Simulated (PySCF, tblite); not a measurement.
# C4H11AsOSi2: geometry, infrared bands and NMR shifts

Wanted: the infrared bands and NMR shifts of C4H11AsOSi2 (`CC#C[SiH2][AsH][SiH2]OC`), by calculation.

Computed with tblite 0.8.0 and PySCF 2.14.0, with density-fitted response routines of our own, on a single molecule in the gas phase. Atoms count from 0, in the outputs and in this text.

## 1. The starting structure

19 atoms, charge 0, multiplicity 1; geometry from: force field or distance geometry start.

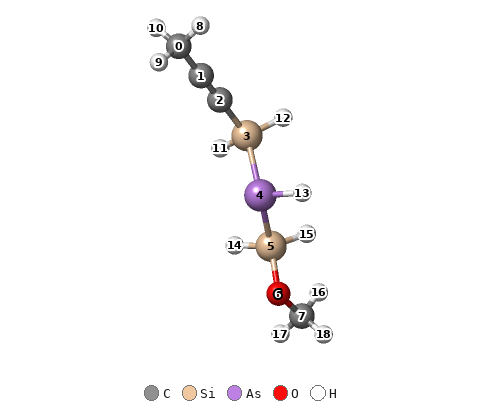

As it starts; carbon grey, silicon light orange, arsenic purple, oxygen red, hydrogen white, atoms numbered.

## 2. Geometry optimisation with GFN2-xTB

The job: settings as JSON, then the geometry in Å.

```
{"job": {"kind": "relax", "xc": "GFN2-xTB", "basis": "xTB"}, "charge": 0, "multiplicity": 1}
C     -5.252800     0.337800    -1.053200
C     -3.929000     0.033500    -0.552600
C     -2.817300    -0.231900    -0.098700
Si    -1.191100    -0.614000     0.576800
As     0.454100     0.275300    -0.785700
Si     2.360600     0.467900     0.537200
O      3.663200     1.217800    -0.307200
C      4.834600     0.735100     0.336800
H     -5.604300    -0.471200    -1.737600
H     -5.256200     1.308000    -1.606800
H     -5.991900     0.498400    -0.213900
H     -1.023800     0.064300     1.897400
H     -1.018300    -2.035700     0.849000
H      0.867300    -0.716000    -1.953800
H      1.950600     1.240000     1.741100
H      2.719900    -0.888600     0.996900
H      4.544800    -0.244300     0.771200
H      5.116600     1.477000     1.075700
H      5.563100     0.586200    -0.479800
```

Started as:

```bash
$ OMP_NUM_THREADS=1 python probes_run.py task.json out
```

One launch serves the whole session: the jobs run in the order shown.

What it wrote:

```text
step      E/eV     max force
  0    -653.41227    3.336
  1    -653.56143    7.346
  2    -653.94169    1.396
  3    -654.06757    1.111
  4    -654.26453    1.274
  5    -654.32520    0.631
  6    -654.37043    0.460
  7    -654.40744    0.638
  8    -654.44477    0.655
  9    -654.46770    0.528
 10    -654.48739    0.459
 11    -654.50850    0.462
 12    -654.53186    0.546
 13    -654.55194    0.322
 14    -654.56580    0.358
 15    -654.57766    0.378
 16    -654.58939    0.297
 17    -654.59813    0.202
 18    -654.60483    0.202
 19    -654.61067    0.204
 20    -654.61634    0.204
 21    -654.62197    0.150
 22    -654.62698    0.145
 23    -654.63103    0.162
 24    -654.63452    0.187
 25    -654.63738    0.154
 26    -654.63932    0.099
 27    -654.64067    0.090
 28    -654.64178    0.094
 29    -654.64288    0.081
 30    -654.64414    0.106
 31    -654.64555    0.133
 32    -654.64686    0.114
 33    -654.64781    0.069
 34    -654.64849    0.069
 35    -654.64906    0.067
 36    -654.64959    0.071
 37    -654.65008    0.054
 38    -654.65047    0.047
 39    -654.65076    0.039
 40    -654.65102    0.047
 41    -654.65125    0.038
 42    -654.65143    0.036
 43    -654.65156    0.025
 44    -654.65170    0.039
 45    -654.65192    0.054
 46    -654.65223    0.062
 47    -654.65259    0.064
 48    -654.65287    0.037
 49    -654.65303    0.028
 50    -654.65316    0.028
 51    -654.65331    0.038
 52    -654.65347    0.033
 53    -654.65363    0.034
 54    -654.65377    0.036
 55    -654.65394    0.041
 56    -654.65416    0.053
 57    -654.65438    0.043
 58    -654.65454    0.024
 59    -654.65464    0.021
 60    -654.65473    0.029
 61    -654.65485    0.032
 62    -654.65497    0.026
 63    -654.65508    0.028
 64    -654.65519    0.028
 65    -654.65531    0.026
 66    -654.65543    0.029
 67    -654.65554    0.026
 68    -654.65561    0.020
 69    -654.65569    0.026
 70    -654.65579    0.027
 71    -654.65594    0.031
 72    -654.65616    0.044
 73    -654.65642    0.044
 74    -654.65664    0.031
 75    -654.65681    0.027
 76    -654.65695    0.037
 77    -654.65712    0.051
 78    -654.65735    0.053
 79    -654.65761    0.038
 80    -654.65785    0.033
 81    -654.65809    0.049
 82    -654.65841    0.073
 83    -654.65888    0.085
 84    -654.65945    0.071
 85    -654.65985    0.044
 86    -654.65941    0.111
 87    -654.66019    0.031
 88    -654.66033    0.030
 89    -654.66095    0.041
 90    -654.66116    0.035
 91    -654.66142    0.036
 92    -654.66158    0.035
 93    -654.66180    0.037
 94    -654.66195    0.033
 95    -654.66206    0.026
 96    -654.66215    0.030
 97    -654.66231    0.039
 98    -654.66261    0.065
 99    -654.66303    0.073
100    -654.66340    0.046
101    -654.66356    0.032
102    -654.66338    0.082
103    -654.66372    0.026
104    -654.66379    0.023
105    -654.66408    0.080
106    -654.66432    0.129
107    -654.66462    0.072
108    -654.66521    0.059
109    -654.66541    0.053
110    -654.66561    0.039
111    -654.66577    0.030
112    -654.66594    0.045
113    -654.66613    0.054
114    -654.66638    0.049
115    -654.66659    0.033
116    -654.66673    0.023
117    -654.66681    0.019
118    -654.66687    0.014
119    -654.66692    0.012
120    -654.66695    0.011
121    -654.66697    0.010
122    -654.66699    0.009
```

The steps of the relaxation: (not every step is listed)

```csv
step,energy from step 0 (eV),largest force (eV/Å)
0,0.0000,3.3356
1,-0.1492,7.3455
2,-0.5294,1.3958
3,-0.6553,1.1108
4,-0.8523,1.2735
5,-0.9129,0.6309
6,-0.9582,0.4601
7,-0.9952,0.6375
8,-1.0325,0.6553
18,-1.1926,0.2018
28,-1.2295,0.0942
38,-1.2382,0.0465
48,-1.2406,0.0369
58,-1.2423,0.0241
68,-1.2433,0.0203
78,-1.2451,0.0532
88,-1.2481,0.0297
98,-1.2503,0.0655
108,-1.2529,0.0594
117,-1.2545,0.0194
118,-1.2546,0.0144
119,-1.2546,0.0124
120,-1.2547,0.0112
121,-1.2547,0.0102
122,-1.2547,0.0094
```

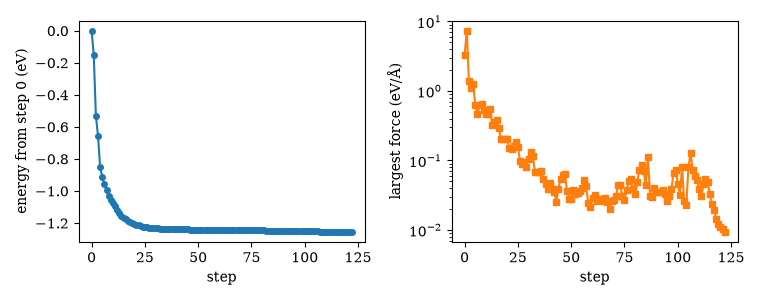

Energy and force, step by step.

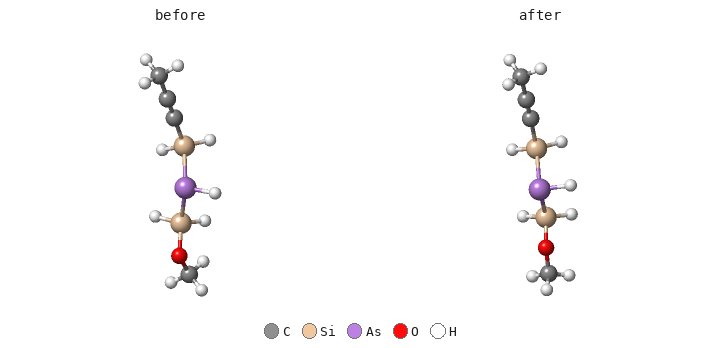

Before and after, at one scale.

Distances of close pairs at the start and the end, largest changes first:

```csv
bond,before (Å),after (Å),change (Å)
Si5–O6,1.724,1.628,-0.096
As4–H13,1.587,1.509,-0.078
C2–Si3,1.802,1.849,+0.048
C0–H10,1.130,1.090,-0.040
As4–Si5,2.328,2.294,-0.034
O6–C7,1.421,1.390,-0.031
C0–H9,1.117,1.090,-0.027
C0–H8,1.116,1.090,-0.027
```

The end geometry stands in the next job.

## 3. Infrared spectrum with GFN2-xTB

The job: settings as JSON, then the geometry in Å.

```
{"job": {"kind": "ir", "xc": "GFN2-xTB", "basis": "xTB"}, "charge": 0, "multiplicity": 1}
C     -5.168386     0.279858    -1.188835
C     -3.878734     0.077701    -0.565805
C     -2.804217    -0.086116    -0.043017
Si    -1.127415    -0.276987     0.713418
As     0.479605     0.545780    -0.761450
Si     2.223827     0.090625     0.657990
O      3.432866     0.739761    -0.217384
C      4.771418     0.786609     0.154978
H     -5.410359    -0.565477    -1.832724
H     -5.149180     1.188338    -1.790876
H     -5.941054     0.376717    -0.426283
H     -1.133039     0.503435     1.966208
H     -0.974528    -1.697845     1.079360
H      0.582987    -0.779491    -1.475537
H      2.147485     0.759116     1.972959
H      2.544731    -1.309026     0.999528
H      5.182975    -0.221523     0.248109
H      4.888027     1.297118     1.113855
H      5.323186     1.330986    -0.611956
```

What it wrote:

```text
mode    cm-1     km/mol
  1      11.4      0.11
  2      14.6      0.39
  3      31.5      0.22
  4      36.0      0.57
  5      76.7      0.15
  6      93.8      0.36
  7     125.9      1.92
  8     133.4      0.53
  9     143.1      3.96
 10     191.3     10.09
 11     244.5      6.34
 12     313.8      0.45
 13     316.9      0.73
 14     362.3     10.68
 15     391.3     53.73
 16     407.1      9.12
 17     424.2     32.41
 18     554.4     14.65
 19     564.3     13.88
 20     606.2     57.52
 21     636.6     72.89
 22     655.1    229.82
 23     678.4    680.42
 24     743.0    286.63
 25     766.0     59.20
 26     792.4    198.95
 27     860.7    343.52
 28    1014.6      5.33
 29    1016.4      4.46
 30    1099.4      0.48
 31    1130.8    194.81
 32    1138.3      4.41
 33    1155.6     64.82
 34    1381.8      1.67
 35    1421.4      0.59
 36    1450.2      6.50
 37    1450.6      6.58
 38    1487.7      4.83
 39    1494.4      0.95
 40    1848.4    585.32
 41    2101.1    149.28
 42    2131.8    758.95
 43    2137.9     72.57
 44    2150.0    379.45
 45    2314.0    235.04
 46    2946.9     43.41
 47    2961.4     49.48
 48    2993.5     33.00
 49    3001.5     17.45
 50    3002.6     18.52
 51    3009.1     27.49
```

The strongest bands and the atoms that carry them (share of the mass-weighted mode):

```csv
cm⁻¹,km/mol,atoms
655,229.8,H13 79 %
678,680.4,"H11 41 %, H12 26 %, H13 13 %, Si3 12 %"
743,286.6,"H14 40 %, H15 37 %, Si5 14 %"
861,343.5,"H14 47 %, H15 46 %"
1848,585.3,H13 98 %
2132,759.0,"H11 64 %, H12 19 %"
2150,379.4,"H15 45 %, H14 32 %, H12 13 %"
2314,235.0,"C1 53 %, C2 46 %"
```

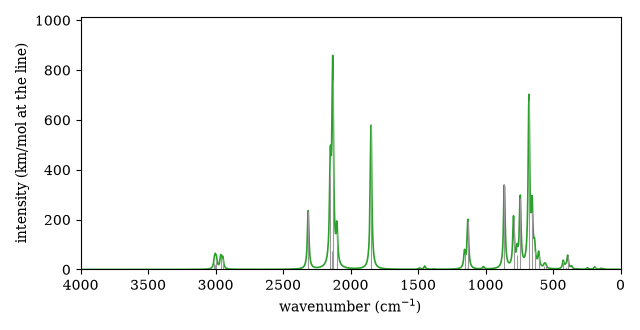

The infrared spectrum from these modes, unscaled. Lines are broadened to a width of 14 cm⁻¹ (Lorentzian).

## 4. NMR shieldings: PBE0/pcSseg-1

Same as in step 3 but for these lines:

```diff
@@ -1,2 +1,2 @@
-{"job": {"kind": "ir", "xc": "GFN2-xTB", "basis": "xTB"}, "charge": 0, "multiplicity": 1}
+{"job": {"kind": "nmr", "xc": "PBE0", "basis": "pcSseg-1"}, "charge": 0, "multiplicity": 1}
 C     -5.168386     0.279858    -1.188835
```

Method: GIAO PBE0/pcSseg-1 NMR shielding, non-relativistic, gas phase.

What it wrote:

```text
coarse grid: 73248 points
cycle   1  E = -3047.9180845440  dE = -2.926e-02  |g| = 9.873e-01  |ddm| = 4.262e+00
cycle   2  E = -3047.7712164329  dE =  1.469e-01  |g| = 1.225e+00  |ddm| = 1.777e+00
cycle   3  E = -3048.0291893825  dE = -2.580e-01  |g| = 2.617e-01  |ddm| = 1.290e+00
cycle   4  E = -3048.0403799070  dE = -1.119e-02  |g| = 6.387e-02  |ddm| = 2.003e-01
cycle   5  E = -3048.0407889299  dE = -4.090e-04  |g| = 3.889e-02  |ddm| = 8.317e-02
cycle   6  E = -3048.0411567658  dE = -3.678e-04  |g| = 9.152e-03  |ddm| = 3.210e-02
cycle   7  E = -3048.0411757916  dE = -1.903e-05  |g| = 1.561e-03  |ddm| = 1.075e-02
cycle   8  E = -3048.0411765175  dE = -7.259e-07  |g| = 4.100e-04  |ddm| = 2.724e-03
final grid: 152064 points
cycle   9  E = -3048.0411857055  dE = -2.497e-08  |g| = 4.622e-04  |ddm| = 2.078e-03
cycle  10  E = -3048.0411856455  dE =  5.997e-08  |g| = 6.718e-04  |ddm| = 1.105e-03
cycle  11  E = -3048.0411857553  dE = -1.098e-07  |g| = 1.872e-04  |ddm| = 6.497e-04
cycle  12  E = -3048.0411857641  dE = -8.737e-09  |g| = 1.565e-05  |ddm| = 1.416e-04
cycle  13  E = -3048.0411857641  dE = -2.456e-11  |g| = 3.836e-06  |ddm| = 1.593e-05
converged SCF energy = -3048.0411857641

GIAO shielding tensors (ppm)
atom      isotropic    diamagn.    paramagn.     s11        s22        s33       span
  0 C      180.613     251.570     -70.957    171.986    172.262    197.589     25.603
  1 C       71.023     277.197    -206.174    -24.406    -21.997    259.473    283.880
  2 C      105.843     258.377    -152.533     18.752     27.226    271.553    252.801
  3 Si     428.825     882.464    -453.639    396.339    429.471    460.663     64.325
  4 As    2023.262    2882.964    -859.702   1908.830   2025.329   2135.627    226.797
  5 Si     352.515     881.626    -529.111    267.929    338.873    450.743    182.814
  6 O      334.708     403.317     -68.609    295.979    347.195    360.950     64.971
  7 C      131.481     237.719    -106.238    103.590    104.347    186.507     82.917
  8 H       29.662      27.611       2.051     24.592     27.998     36.396     11.805
  9 H       29.609      29.518       0.092     24.428     28.329     36.071     11.643
 10 H       29.653      24.663       4.990     24.531     27.767     36.661     12.130
 11 H       27.078      30.363      -3.285     22.258     26.547     32.428     10.170
 12 H       26.894      30.328      -3.434     21.960     26.156     32.567     10.606
 13 H       29.849      32.560      -2.711     22.096     25.053     42.398     20.302
 14 H       26.463      31.157      -4.694     22.360     26.010     31.018      8.658
 15 H       26.207      30.941      -4.734     22.180     25.540     30.902      8.722
 16 H       28.094      25.917       2.177     23.835     25.530     34.917     11.082
 17 H       28.144      25.914       2.230     23.993     25.529     34.911     10.918
 18 H       27.724      25.812       1.912     23.080     25.345     34.746     11.665
```

Wall time 50 s (1 thread of Arm Neoverse V1, shared host); peak memory 0.98 GiB.

Shifts follow as δ = σ(reference) − σ, with reference shieldings (ppm) from runs at the same level and on the same kind of geometry: 1H TMS 31.72, 13C TMS 186.9, 29Si TMS 349.2, 17O H2O 336.1, 75As AsH3 1989. The references are single molecules in the gas phase, so shifts against H2O, NH3, PH3, H3PO4 or CFCl3 are not on the usual liquid scales and can be off by tens of ppm. Shifts against hydride references such as AlH4− lie on their own scale. Atoms listed in one row are averaged.

```csv
atoms,environment,σ (ppm),δ (ppm)
C1,alkyne carbon,71.0,115.9
C2,alkyne carbon,105.8,81.1
C7,methyl carbon bonded to O,131.5,55.4
C0,propargylic methyl carbon,180.6,6.3
"H14, H15","hydrogen on a silicon bonded to As, O",26.34,5.38
"H11, H12","hydrogen on a silicon bonded to C, As",26.99,4.73
"H16, H17, H18",hydrogen on a methyl carbon bonded to O,27.99,3.73
"H8, H9, H10",hydrogen on a propargylic methyl carbon,29.64,2.08
H13,hydrogen on an arsenic bonded to 2 Si,29.85,1.87
Si5,"silicon bonded to As, O, 2 H",352.5,-3.4
Si3,"silicon bonded to C, As, 2 H",428.8,-79.7
As4,"arsenic bonded to 2 Si, H",2023,-35
O6,"oxygen bonded to C, Si",334.7,1.4
```

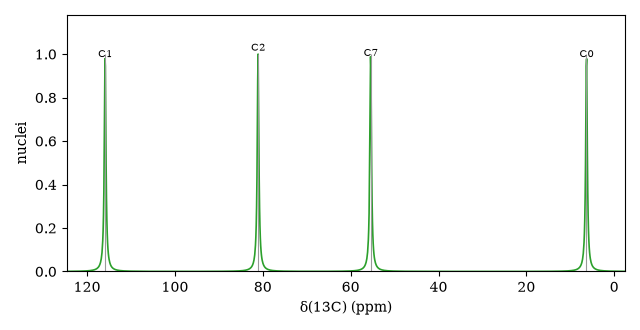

13C lines at the computed shifts, without couplings. Lines are broadened to a width of 0.44 ppm (Lorentzian).

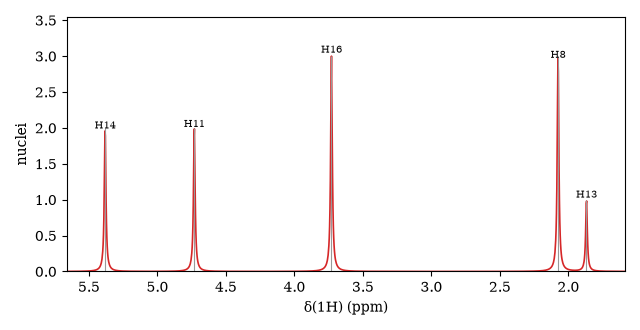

1H lines at the computed shifts, without couplings. Lines are broadened to a width of 0.01 ppm (Lorentzian).

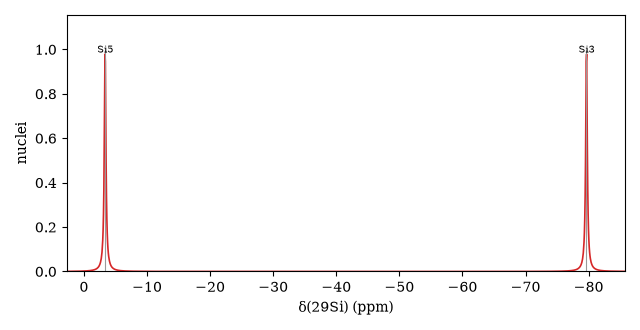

29Si lines at the computed shifts, without couplings. Lines are broadened to a width of 0.31 ppm (Lorentzian).

Charges from the same density, by scheme (e):

```csv
atoms,Mulliken,IAO,Hirshfeld,ESP fit
C0,-0.16,-0.44,-0.09,-0.52
C1,-0.12,0.00,-0.03,0.27
C2,-0.43,-0.37,-0.19,-0.53
Si3,0.56,0.55,0.27,0.57
As4,-0.52,-0.11,0.02,-0.24
Si5,0.75,0.79,0.31,0.46
O6,-0.63,-0.64,-0.23,-0.29
C7,-0.01,-0.20,-0.03,-0.22
```

IAO charges:

C0 -0.44; C1 0.00; C2 -0.37; Si3 0.55; As4 -0.11; Si5 0.79; O6 -0.64; C7 -0.20; H8 0.17; H9 0.18; H10 0.18; H11 -0.11; H12 -0.11; H13 0.00; H14 -0.15; H15 -0.15; H16 0.13; H17 0.13; H18 0.15

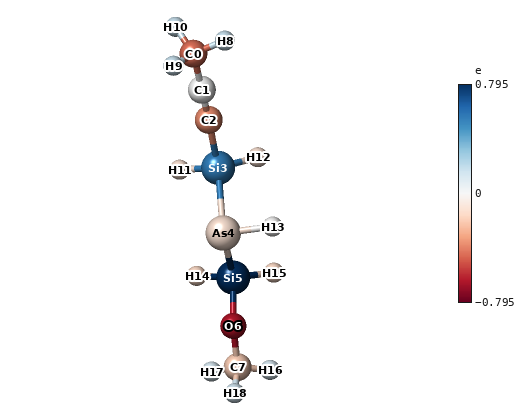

IAO charges, as colours on the atoms.

Mayer bond orders: C0–C1 1.18, C1–C2 2.53, C2–Si3 1.02, Si3–As4 0.91, As4–Si5 0.92, Si5–O6 0.96, O6–C7 0.90.

## 5. Results

| quantity | value |
| --- | --- |
| strongest single infrared mode (GFN2-xTB) | 2132 cm⁻¹, 759 km/mol |
| zero-point energy (GFN2-xTB) | 80.1 kcal/mol |
| 13C shifts against TMS (PBE0/pcSseg-1) | 115.9, 81.1, 55.4, 6.3 ppm |
| 1H shifts against TMS (PBE0/pcSseg-1, means over atoms taken as alike) | 5.38, 4.73, 3.73, 2.08, 1.87 ppm |
| 29Si shifts against TMS (PBE0/pcSseg-1) | -3.4, -79.7 ppm |
| 75As shifts against AsH3 (PBE0/pcSseg-1) | -35 ppm |
| 17O shifts against H2O (PBE0/pcSseg-1) | 1.4 ppm |

In words: Over 122 steps the energy fell by 1.255 eV; of the close pairs, Si5–O6 changed most, 1.724 to 1.628 Å. No mode is imaginary among the 51: a minimum at this level. The strongest single mode, at 2132 cm⁻¹, moves mainly H11. Unscaled tight-binding wavenumbers are off by several per cent, some by more. Its intensities can rank the bands wrongly. At PBE0/pcSseg-1: The largest span, 284 ppm, is at C1, where the paramagnetic term is -206 ppm. Spin-orbit coupling is left out, which matters for shieldings and couplings at and beside the heavy atoms.
